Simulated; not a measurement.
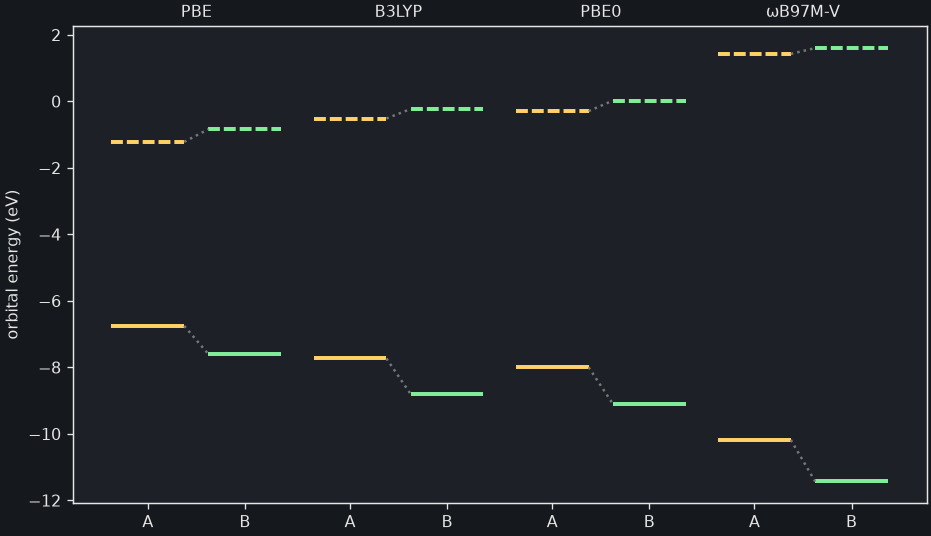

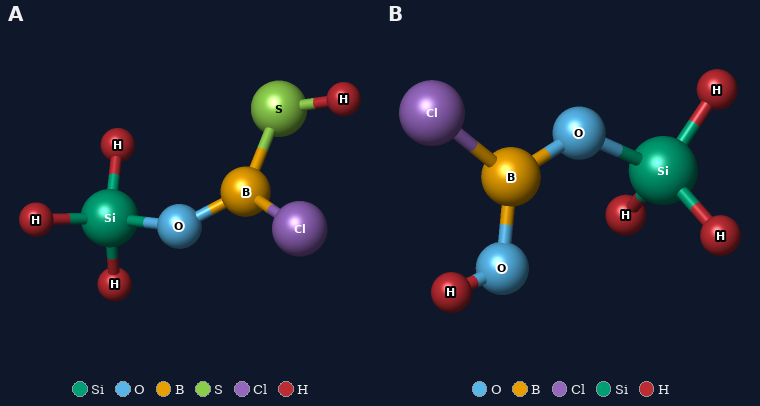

One change: A, BSiH₄SOCl (SMILES [SiH3]OB(S)Cl), becomes B, BSiH₄O₂Cl (SMILES OB(Cl)O[SiH3]). SH on B is replaced by OH. HOMO (solid) and LUMO (dashed) computed in def2-TZVPP at PBE0-D4/def2-TZVP geometries, both minima by their frequencies, gas phase. Empty levels above zero depend strongly on the basis.

**What does the change do to HOMO and LUMO?**

PBE: the HOMO falls by 0.85 eV, the LUMO rises by 0.38 eV, and the separation goes from 5.53 to 6.77 eV. B3LYP: the HOMO falls by 1.07 eV, the LUMO rises by 0.29 eV, and the separation goes from 7.22 to 8.58 eV. PBE0: the HOMO falls by 1.10 eV, the LUMO rises by 0.32 eV, and the separation goes from 7.70 to 9.12 eV. ωB97M-V: the HOMO falls by 1.25 eV, the LUMO rises by 0.18 eV, and the separation goes from 11.61 to 13.03 eV.

**Do the functionals agree on the effect?**

They agree on the direction for both levels; the HOMO shift lies between −1.25 and −0.85 eV and the LUMO shift between 0.18 and 0.38 eV, while the separations themselves differ by up to 6.3 eV between functionals.

Known limits of this run: one conformer of each flexible molecule.
